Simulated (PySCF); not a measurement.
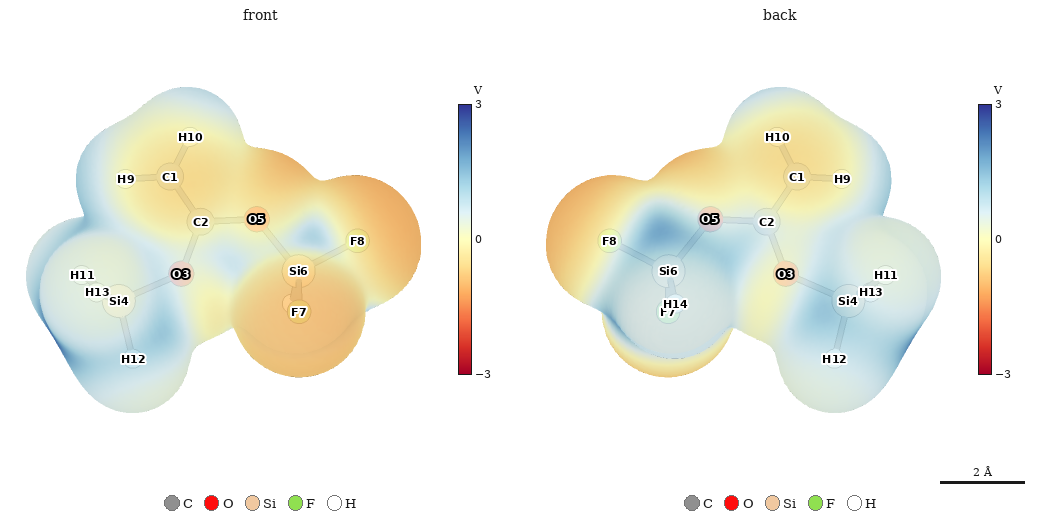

The picture shows: C2H6F2O2Si2 (SMILES C=C(O[SiH3])O[SiH](F)F). The molecular electrostatic potential painted on the density surface at 0.002 e/bohr³, seen from the front and from behind; the colour scale runs from red (negative) to blue (positive).

Geometry: GFN2-xTB.

The calculation used PySCF 2.14.0, PBE0/pcSseg-1, SCF density, gas phase, non-relativistic.

```csv
atom,x (Å),y (Å),z (Å)
C,0.5602,1.4909,1.5596
C,-0.0755,0.5571,0.8703
O,0.4870,-0.3894,0.1049
Si,2.0311,-0.6482,-0.3701
O,-1.4226,0.4671,0.8810
Si,-2.3166,-0.5899,0.0509
F,-2.2469,-0.2952,-1.5136
F,-3.7817,-0.1502,0.4730
H,1.6298,1.5573,1.5435
H,0.0068,2.1992,2.1435
H,2.8654,-0.9175,0.8020
H,1.8128,-1.8145,-1.2088
H,2.5413,0.5209,-1.0836
H,-2.0916,-1.9881,0.2852
```

Question: Describe the electrostatic potential map.

Answer: The most negative region (about −1.0 V) lies over F8, the most positive (about +2.2 V) over Si4.

Question: How polar is the molecule by this calculation?

Answer: Its dipole moment is 3.43 D.

The PBE0/pcSseg-1 NMR shielding run behind this (14 atoms in its input) took 60 s on one thread of Arm Neoverse N1, with a peak memory of 0.81 GiB. The host was shared with other jobs.
